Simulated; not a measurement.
System: KCd₂SbS₄, space group I-42m, 8 atoms in the cell.

Space group I-42m (No. 121). a = 6.968 Å, b = 6.968 Å, c = 8.539 Å, α = 90.00°, β = 90.00°, γ = 90.00°
| atom | site | symmetry | x | y | z |
| --- | --- | --- | --- | --- | --- |
| K | 2a | -42m | 0.0000 | 0.0000 | 0.0000 |
| Cd | 4d | -4.. | 0.0000 | 0.5000 | 0.2500 |
| S | 8i | ..m | 0.8010 | 0.1990 | 0.6580 |
| Sb | 2b | -42m | 0.0000 | 0.0000 | 0.5000 |

Computed with an electronic-structure code: DFT with r2SCAN, PAW plane waves, no spin polarisation, 7×7×7 k mesh, 500 eV cutoff.

Predict the main features of the band structure. The path is Γ–X–P–N–Γ–M–S–S0–Γ–X–R.

The material is gapped. The gap along this path is 0.08 eV, from the valence-band top at N to the conduction-band bottom at X; the smallest direct gap, at X, is only slightly larger at 0.13 eV. It is not wide against the smearing used. The top valence level at N is a single band, not degenerate (spin aside). The top valence band spans 1.8 eV and the lowest conduction band 0.7 eV. The direct gaps are 0.13 eV at X, 0.61 eV at S and 0.61 eV at S0.

The structure was built from a prototype or by substitution, so it need not be a known phase. The atoms aren't at rest in this cell (largest force 2.1 eV/Å), so the relaxed material can differ. The cell is at 5 GPa in this functional. Spin-orbit coupling is left out, which matters for Sb.

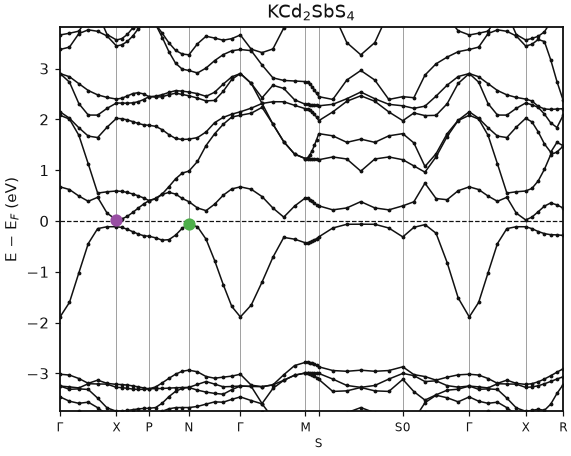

Band structure. Energies are counted from the Fermi level. The path runs straight from each named point to the next. The path has few k points, so lines between them are rough.

Timing: the run behind this (8 atoms in its input) needed 3.5 min (wall time) on one thread (processor not recorded). The program was a development build.
